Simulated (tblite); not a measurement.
**C5H9OPSi: geometry relaxation**

The run: geometry relaxation of C5H9OPSi. Method and program: GFN2-xTB geometry optimisation, gas phase (tblite 0.8.0).

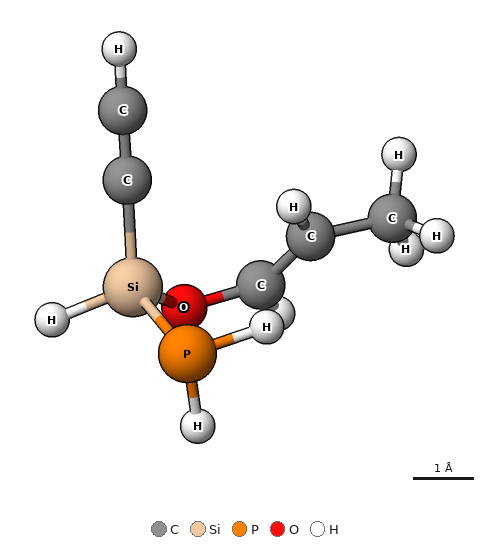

*The input geometry (ball-and-stick view, seen at a tilt).*

Summary:

| quantity | value |
| --- | --- |
| outcome | converged |
| total energy | −640.8500 eV |
| hardware | 1 CPU thread, shared host |
| wall time | 2.1 s |
| peak memory | 0.21 GiB |

Input:
```
{"job": {"xc": "GFN2-xTB", "basis": "xTB", "kind": "relax"}, "charge": 0, "multiplicity": 1}
C      2.326800    -2.062700     1.214000
C      2.154200    -1.012300     0.630800
Si     1.920600     0.604700    -0.248500
P      1.439700     2.180800     1.251500
O      0.729300     0.606200    -1.407200
C     -0.584800     0.229300    -1.280500
C     -1.218000    -0.337900    -0.248500
C     -2.665400    -0.689400    -0.275900
H      2.466000    -2.988500     1.725500
H      3.184400     1.019500    -0.879600
H      1.081500     3.181900     0.336600
H      0.107400     1.762400     1.513100
H     -1.099900     0.461400    -2.197300
H     -0.705000    -0.589700     0.678000
H     -2.800100    -1.761300    -0.122200
H     -3.204700    -0.165100     0.530400
H     -3.139000    -0.427200    -1.230400
```

The first line tells a small driver script what to run in tblite; the rest is the geometry in Å.

Run as:
```bash
OMP_NUM_THREADS=1 python <driver script> task.json out
```

Output:
```
step      E/eV     max force
  0    -640.57879    1.157
  1    -640.61071    2.233
  2    -640.64659    1.150
  3    -640.67026    0.568
  4    -640.69333    0.332
  5    -640.71511    0.475
  6    -640.72572    0.248
  7    -640.73053    0.221
  8    -640.73514    0.194
  9    -640.74028    0.236
 10    -640.74580    0.255
 11    -640.75064    0.170
 12    -640.75396    0.128
 13    -640.75576    0.114
 14    -640.75675    0.083
 15    -640.75743    0.060
 16    -640.75793    0.053
 17    -640.75830    0.041
 18    -640.75861    0.043
 19    -640.75888    0.039
 20    -640.75888    0.039
 21    -640.75900    0.035
 22    -640.75912    0.158
 23    -640.75927    0.080
 24    -640.75937    0.056
 25    -640.75958    0.036
 26    -640.75994    0.048
 27    -640.76018    0.047
 28    -640.76050    0.043
 29    -640.76089    0.054
 30    -640.76136    0.060
 31    -640.76172    0.049
 32    -640.76194    0.036
 33    -640.76209    0.034
 34    -640.76226    0.033
 35    -640.76247    0.042
 36    -640.76264    0.032
 37    -640.76276    0.031
 38    -640.76286    0.028
 39    -640.76300    0.035
 40    -640.76315    0.036
 41    -640.76327    0.026
 42    -640.76333    0.022
 43    -640.76338    0.022
 44    -640.76343    0.022
 45    -640.76348    0.018
 46    -640.76354    0.020
 47    -640.76359    0.021
 48    -640.76364    0.020
 49    -640.76369    0.022
 50    -640.76376    0.023
 51    -640.76384    0.025
 52    -640.76393    0.024
 53    -640.76402    0.022
 54    -640.76409    0.021
 55    -640.76415    0.023
 56    -640.76420    0.028
 57    -640.76426    0.027
 58    -640.76432    0.024
 59    -640.76438    0.028
 60    -640.76443    0.022
 61    -640.76446    0.013
 62    -640.76449    0.014
 63    -640.76452    0.020
 64    -640.76457    0.027
 65    -640.76462    0.024
 66    -640.76466    0.020
 67    -640.76469    0.019
 68    -640.76473    0.018
 69    -640.76480    0.030
 70    -640.76489    0.034
 71    -640.76499    0.026
 72    -640.76505    0.020
 73    -640.76511    0.020
 74    -640.76517    0.026
 75    -640.76526    0.035
 76    -640.76537    0.033
 77    -640.76550    0.031
 78    -640.76566    0.034
 79    -640.76583    0.081
 80    -640.76618    0.059
 81    -640.76656    0.045
 82    -640.76688    0.035
 83    -640.76701    0.035
 84    -640.76731    0.049
 85    -640.76740    0.084
 86    -640.76767    0.075
 87    -640.76790    0.103
 88    -640.76821    0.082
 89    -640.76861    0.063
 90    -640.76899    0.117
 91    -640.76945    0.077
 92    -640.76983    0.058
 93    -640.77019    0.043
 94    -640.77053    0.059
 95    -640.77089    0.057
 96    -640.77119    0.065
 97    -640.77157    0.047
 98    -640.77193    0.059
 99    -640.77241    0.078
100    -640.77318    0.091
101    -640.77410    0.086
102    -640.77509    0.078
103    -640.75499    0.745
104    -640.77605    0.083
105    -640.77670    0.082
106    -640.77389    0.442
107    -640.77992    0.112
108    -640.78163    0.092
109    -640.77530    0.604
110    -640.78436    0.071
111    -640.78587    0.068
112    -640.77765    0.684
113    -640.78836    0.067
114    -640.78965    0.084
115    -640.78619    0.565
116    -640.79213    0.099
117    -640.79332    0.103
118    -640.79160    0.461
119    -640.79626    0.108
120    -640.79751    0.090
121    -640.79769    0.328
122    -640.80092    0.067
123    -640.80183    0.058
124    -640.80349    0.110
125    -640.80457    0.069
126    -640.80622    0.098
127    -640.80849    0.062
128    -640.80995    0.085
129    -640.81093    0.081
130    -640.81290    0.094
131    -640.81486    0.106
132    -640.81647    0.130
133    -640.81785    0.115
134    -640.81881    0.080
135    -640.81954    0.050
136    -640.82002    0.046
137    -640.82074    0.038
138    -640.82132    0.040
139    -640.82173    0.049
140    -640.82198    0.057
141    -640.82227    0.063
142    -640.82267    0.063
143    -640.82311    0.054
144    -640.82354    0.049
145    -640.82399    0.047
146    -640.82451    0.052
147    -640.82520    0.058
148    -640.82600    0.070
149    -640.82667    0.069
150    -640.82716    0.072
151    -640.82756    0.078
152    -640.82800    0.105
153    -640.82868    0.104
154    -640.83028    0.323
155    -640.83169    0.166
156    -640.83271    0.117
157    -640.83489    0.098
158    -640.83534    0.112
159    -640.83685    0.073
160    -640.83743    0.074
161    -640.83858    0.085
162    -640.83933    0.077
163    -640.84036    0.076
164    -640.84117    0.076
165    -640.84171    0.064
166    -640.84231    0.066
167    -640.84268    0.048
168    -640.84298    0.028
169    -640.84313    0.034
170    -640.84335    0.045
171    -640.84354    0.050
172    -640.84372    0.047
173    -640.84386    0.038
174    -640.84400    0.031
175    -640.84414    0.022
176    -640.84424    0.020
177    -640.84432    0.022
178    -640.84440    0.026
179    -640.84452    0.029
180    -640.84469    0.034
181    -640.84490    0.038
182    -640.84508    0.028
183    -640.84519    0.036
184    -640.84528    0.019
185    -640.84535    0.017
186    -640.84550    0.019
187    -640.84559    0.022
188    -640.84573    0.022
189    -640.84584    0.022
190    -640.84593    0.023
191    -640.84603    0.024
192    -640.84616    0.029
193    -640.84633    0.043
194    -640.84651    0.031
195    -640.84669    0.023
196    -640.84680    0.021
197    -640.84688    0.020
198    -640.84699    0.025
199    -640.84709    0.022
200    -640.84718    0.021
201    -640.84726    0.020
202    -640.84738    0.023
203    -640.84751    0.025
204    -640.84762    0.023
205    -640.84769    0.016
206    -640.84773    0.015
207    -640.84777    0.015
208    -640.84781    0.014
209    -640.84785    0.011
210    -640.84787    0.009
211    -640.84788    0.007
212    -640.84790    0.008
213    -640.84792    0.012
214    -640.84794    0.016
215    -640.84797    0.019
216    -640.84801    0.022
217    -640.84806    0.023
218    -640.84809    0.056
219    -640.84813    0.020
220    -640.84815    0.017
221    -640.84818    0.013
222    -640.84821    0.014
223    -640.84824    0.011
224    -640.84825    0.010
225    -640.84827    0.010
226    -640.84829    0.011
227    -640.84832    0.011
228    -640.84834    0.009
229    -640.84836    0.010
230    -640.84838    0.012
231    -640.84841    0.016
232    -640.84846    0.017
233    -640.84853    0.019
234    -640.84859    0.022
235    -640.84865    0.020
236    -640.84870    0.015
237    -640.84874    0.013
238    -640.84877    0.014
239    -640.84881    0.014
240    -640.84884    0.012
241    -640.84888    0.016
242    -640.84892    0.014
243    -640.84895    0.018
244    -640.84899    0.017
245    -640.84904    0.018
246    -640.84909    0.018
247    -640.84915    0.019
248    -640.84923    0.024
249    -640.84932    0.027
250    -640.84943    0.027
251    -640.84955    0.023
252    -640.84964    0.035
253    -640.84974    0.029
254    -640.84981    0.025
255    -640.84986    0.019
256    -640.84988    0.014
257    -640.84992    0.012
258    -640.84993    0.008
259    -640.84994    0.007
260    -640.84995    0.007
261    -640.84996    0.006
262    -640.84996    0.005
263    -640.84997    0.004
264    -640.84997    0.004
```

Trajectory as extended XYZ (Å, eV, eV/Å), 6 of the 12 frames kept, from step=0 to step=264:
```
17
Properties=species:S:1:pos:R:3:forces:R:3 step=0 energy=-640.57879
C     2.3268   -2.0627    1.2140   -0.1460   0.6040  -0.3380
C     2.1542   -1.0123    0.6308    0.1380  -1.0350   0.4980
Si    1.9206    0.6047   -0.2485   -0.1630   0.1180  -0.4970
P     1.4397    2.1808    1.2515   -0.5350   0.3260   0.6530
O     0.7293    0.6062   -1.4072   -0.0290  -0.5850   0.7780
C    -0.5848    0.2293   -1.2805    0.1960  -0.1070   0.3700
C    -1.2180   -0.3379   -0.2485    0.6200   0.3200  -0.4420
C    -2.6654   -0.6894   -0.2759   -0.4430   0.1610  -0.0740
H     2.4660   -2.9885    1.7255   -0.0590   0.4670  -0.2460
H     3.1844    1.0195   -0.8796   -0.3670  -0.1750  -0.1970
H     1.0815    3.1819    0.3366   -0.0620  -0.3830   0.1380
H     0.1074    1.7624    1.5131    0.5670   0.2990  -0.2660
H    -1.0999    0.4614   -2.1973   -0.2360   0.0190  -0.1430
H    -0.7050   -0.5897    0.6780    0.0600   0.1180  -0.2750
H    -2.8001   -1.7613   -0.1222    0.0360   0.0540   0.0560
H    -3.2047   -0.1651    0.5304    0.2100  -0.1960  -0.2620
H    -3.1390   -0.4272   -1.2304    0.2130  -0.0060   0.2470
17
Properties=species:S:1:pos:R:3:forces:R:3 step=48 energy=-640.76364
C     2.3281   -2.0177    1.2507    0.0030   0.0060  -0.0040
C     2.1932   -0.9801    0.6583    0.0000  -0.0050   0.0050
Si    1.8998    0.6248   -0.2269   -0.0040  -0.0040  -0.0190
P     1.4420    2.1456    1.3863   -0.0150  -0.0090  -0.0030
O     0.7350    0.4925   -1.3637   -0.0050   0.0060  -0.0080
C    -0.5796    0.1877   -1.3182    0.0000   0.0100   0.0090
C    -1.2117   -0.3591   -0.2924    0.0010   0.0050   0.0000
C    -2.6686   -0.6761   -0.2869    0.0020  -0.0020   0.0010
H     2.4588   -2.9274    1.7632    0.0080  -0.0070   0.0080
H     3.0030    1.0174   -1.0921    0.0090  -0.0010   0.0070
H     1.1495    3.1538    0.4812    0.0040   0.0010   0.0030
H     0.1055    1.7954    1.4995    0.0090   0.0070  -0.0070
H    -1.0871    0.4411   -2.2424    0.0110   0.0000   0.0100
H    -0.6563   -0.6059    0.6030   -0.0040  -0.0010  -0.0020
H    -2.8226   -1.7420   -0.1229    0.0000  -0.0050  -0.0020
H    -3.1662   -0.1434    0.5232   -0.0120   0.0000  -0.0050
H    -3.1299   -0.3948   -1.2299   -0.0070  -0.0010   0.0050
17
Properties=species:S:1:pos:R:3:forces:R:3 step=96 energy=-640.77119
C     2.5024   -2.0192    1.2669   -0.0040  -0.0020  -0.0020
C     2.2519   -1.0065    0.6688    0.0080  -0.0040   0.0020
Si    1.8568    0.5890   -0.1940   -0.0140   0.0110   0.0350
P     1.2947    2.0376    1.4532   -0.0470  -0.0030  -0.0040
O     0.6929    0.4410   -1.3257    0.0320  -0.0040  -0.0480
C    -0.6277    0.1661   -1.2930    0.0120  -0.0020  -0.0040
C    -1.2750   -0.4107   -0.2937    0.0050   0.0220   0.0000
C    -2.7413   -0.6834   -0.3066    0.0040   0.0020   0.0120
H     2.7259   -2.9083    1.7846   -0.0080   0.0040  -0.0100
H     2.9464    1.0469   -1.0461   -0.0090  -0.0200  -0.0210
H     1.6106    3.1559    0.6978   -0.0260  -0.0030   0.0300
H    -0.0460    2.1010    1.0955    0.0620   0.0110  -0.0160
H    -1.1259    0.4712   -2.2060   -0.0060   0.0010  -0.0090
H    -0.7253   -0.7056    0.5906   -0.0200   0.0020   0.0140
H    -2.9319   -1.7485   -0.1791    0.0090   0.0070   0.0040
H    -3.2249   -0.1595    0.5177   -0.0150  -0.0140   0.0050
H    -3.1906   -0.3552   -1.2409    0.0170  -0.0080   0.0110
17
Properties=species:S:1:pos:R:3:forces:R:3 step=168 energy=-640.84298
C     2.6435   -1.9037    1.2020   -0.0040   0.0070  -0.0200
C     2.2952   -0.9104    0.6210   -0.0140  -0.0060   0.0100
Si    1.7236    0.6296   -0.2455   -0.0230   0.0160  -0.0010
P     0.8150    1.9286    1.3573   -0.0180   0.0060   0.0020
O     0.6185    0.3371   -1.4085    0.0060  -0.0050  -0.0030
C    -0.6921    0.0082   -1.3638    0.0080   0.0030   0.0180
C    -1.3464   -0.4049   -0.2912   -0.0090   0.0030   0.0000
C    -2.8007   -0.7330   -0.2726   -0.0230  -0.0020  -0.0090
H     2.9550   -2.7774    1.6987    0.0040  -0.0070   0.0160
H     2.7875    1.1759   -1.0808   -0.0030   0.0090  -0.0210
H     2.0004    2.5282    1.7413    0.0140  -0.0160  -0.0160
H     0.4996    2.9627    0.4879    0.0120  -0.0040   0.0100
H    -1.1711    0.1223   -2.3299    0.0200  -0.0070   0.0080
H    -0.8150   -0.5065    0.6463   -0.0040  -0.0010   0.0040
H    -2.9612   -1.7403    0.1112    0.0200   0.0140  -0.0140
H    -3.3279   -0.0421    0.3857   -0.0030  -0.0120   0.0000
H    -3.2310   -0.6624   -1.2690    0.0170   0.0010   0.0140
17
Properties=species:S:1:pos:R:3:forces:R:3 step=216 energy=-640.84801
C     2.6299   -1.8480    1.1943   -0.0060  -0.0050   0.0050
C     2.2656   -0.8624    0.6097   -0.0030   0.0020   0.0040
Si    1.6862    0.6715   -0.2642    0.0020   0.0040  -0.0020
P     0.8588    2.0106    1.3486    0.0070  -0.0190   0.0080
O     0.5666    0.3639   -1.4055    0.0010   0.0010  -0.0110
C    -0.7267   -0.0238   -1.3660    0.0010   0.0060   0.0040
C    -1.3966   -0.3833   -0.2840    0.0010   0.0030  -0.0010
C    -2.8294   -0.7948   -0.2926    0.0000  -0.0030   0.0000
H     2.9507   -2.7138    1.7002   -0.0040   0.0100  -0.0040
H     2.7316    1.2011   -1.1349    0.0010   0.0000   0.0010
H     2.0974    2.3455    1.8656    0.0010  -0.0030   0.0030
H     0.8200    3.1420    0.5505   -0.0020   0.0150  -0.0140
H    -1.1791   -0.0112   -2.3512    0.0050   0.0030   0.0060
H    -0.8975   -0.3839    0.6763    0.0050  -0.0040  -0.0030
H    -2.9334   -1.8045    0.1026   -0.0070  -0.0070   0.0050
H    -3.4149   -0.1293    0.3407   -0.0040  -0.0010   0.0100
H    -3.2362   -0.7676   -1.3000    0.0000  -0.0020  -0.0090
17
Properties=species:S:1:pos:R:3:forces:R:3 step=264 energy=-640.84997
C     2.4958   -1.8271    1.2250    0.0000   0.0010   0.0030
C     2.1926   -0.8381    0.6120    0.0000   0.0000   0.0000
Si    1.6791    0.7029   -0.2903   -0.0010   0.0000  -0.0010
P     0.8816    2.0828    1.3020   -0.0040   0.0010   0.0010
O     0.5483    0.4273   -1.4294    0.0000   0.0010  -0.0010
C    -0.7395    0.0228   -1.3709    0.0000  -0.0020  -0.0010
C    -1.3642   -0.4201   -0.2928    0.0030   0.0020  -0.0010
C    -2.7889   -0.8597   -0.2782    0.0030   0.0020   0.0000
H     2.7678   -2.6950    1.7547    0.0010  -0.0010  -0.0010
H     2.7464    1.1820   -1.1630   -0.0020   0.0010   0.0010
H     2.1153    2.3122    1.8846    0.0020   0.0000  -0.0020
H     0.9685    3.2258    0.5233    0.0020  -0.0010   0.0000
H    -1.2264    0.0939   -2.3367    0.0010   0.0010   0.0010
H    -0.8283   -0.4767    0.6457   -0.0010  -0.0010  -0.0010
H    -2.8594   -1.8974    0.0463   -0.0020  -0.0010  -0.0010
H    -3.3620   -0.2547    0.4235   -0.0010   0.0010   0.0020
H    -3.2336   -0.7688   -1.2658   -0.0020  -0.0020   0.0000
```

Hardware used: one thread of Arm Neoverse V1. The machine was shared with other jobs.
